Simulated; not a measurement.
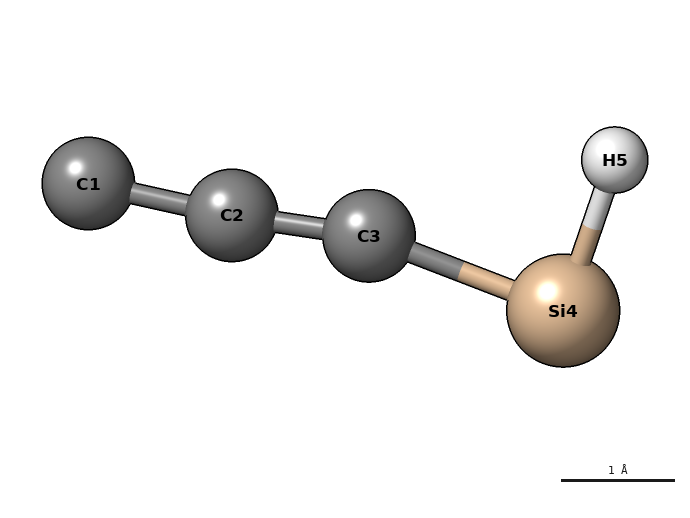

The view is orthographic, and the bar gives the scale. The species has charge +1 and is a spin singlet. Computed geometry: PBE0-D4/def2-TZVP optimisation. No frequency run is at hand to confirm it as a minimum.

Reconstruct the coordinates (Å) as seen: x to the right, y up, z towards the viewer, origin at the mean of the atomic positions.

```xyz
5
C3HSi
C   -2.53   0.33  -0.51
C   -1.26   0.05  -0.29
C   -0.04  -0.13  -0.05
Si   1.69  -0.80   0.16
H    2.15   0.54   0.69
```

The PBE0-D4/def2-TZVP run behind this (5 atoms in its input) needed 12 s (wall time) on 2 threads of AMD EPYC 7B13. The host was shared with other jobs. The program was a development build.
